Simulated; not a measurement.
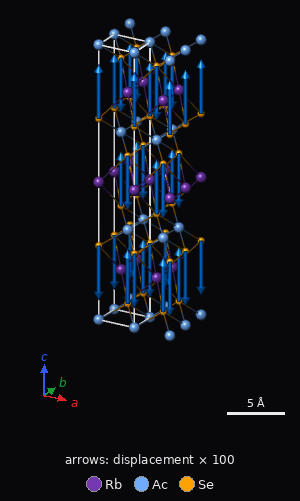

This is a relaxation of crystalline RbAcSe2 (built on the NaFeO2 type) (coarse preliminary run). The starting structure is drawn; blue arrows show the displacements (the part carried along by the change of the cell is left out), magnified 100 times.

The picture is a ball-and-stick view of the conventional cell (3 times the calculation's cell), repeated 2 × 2 × 1 with one cell outlined, seen slightly off an axis. Lengths and directions refer to the drawn axes.

Case: volume 38.530 Å^3/atom.

These are results of DFT PBEsol, scalar-relativistic, plane waves, PAW, not measurements.

Input file:
```yaml
crystal:
  lattice:
    - [2.3179626091, 1.3382763363, 8.2804489184]
    - [-2.3179626091, 1.3382763363, 8.2804489184]
    - [0.0, -2.6765526727, 8.2804489184]
  atoms:
    - { symbol: Rb, position: [0.5, 0.5, 0.5] }
    - { symbol: Ac, position: [0.0, 0.0, 0.0] }
    - { symbol: Se, position: [0.268840461, 0.268840461, 0.268840461] }
    - { symbol: Se, position: [0.731159539, 0.731159539, 0.731159539] }
basis:
  ecutwfc: 600
  ecutrho_ratio: 5
kpoints:
  mp_grid: { grid: [6, 6, 6] }
hamiltonian:
  xc: pbesol
scf:
  occupations: { method: gaussian, width: 0.05 }
output:
  forces: true
  stress: true
  eigenvalues: true
relax:
  f_tol: 0.04
  max_steps: 40
  cell: { stress_tol: 0.4, fix: [volume] }
```

Atoms of which element are displaced furthest, and by how much?

Answer. Selenium: up to 0.050 Å, against 0.000 Å for actinium.

What did the optimiser do to the structure, and how much energy did it gain?

Answer. The largest moves relative to the cell, 0.050 Å, are those of Se3 and Se4. Se3 goes along −c. Ac and Rb stay in place. The drawn cell changes at constant volume: a = b 4.636 → 4.653 Å (+0.4 %), c 24.841 → 24.662 Å (−0.7 %). Near-neighbour distances that change, for instance: Rb1–Se3 3.689 → 3.649 Å, Ac2–Se3 3.119 → 3.147 Å. The space group stays R-3m (No. 166). After 2 accepted moves (3 points after the start) the energy has fallen by 3.4 meV per atom. Largest force component: 0.24 eV/Å at the start, 0.00052 eV/Å at the end. The pressure goes from −1.68 to −2.22 GPa. At 1 point the geometry stayed and the basis and grid were re-selected for the new cell (energy shift of less than 0.05 meV per atom at most each time).

Run time: a run of the PBEsol fixed-volume relaxation behind this (4 atoms in its input) took 22 s of wall time on 4 threads of Arm Neoverse N1, with a peak memory of 1 GiB. Launch command: `dft run input.yaml --threads 4 --pin off --max-ram 4096MiB --backend cpu --events-out ev --progress --plain --runs-dir out`. The host was shared with other jobs. The program was a development build.
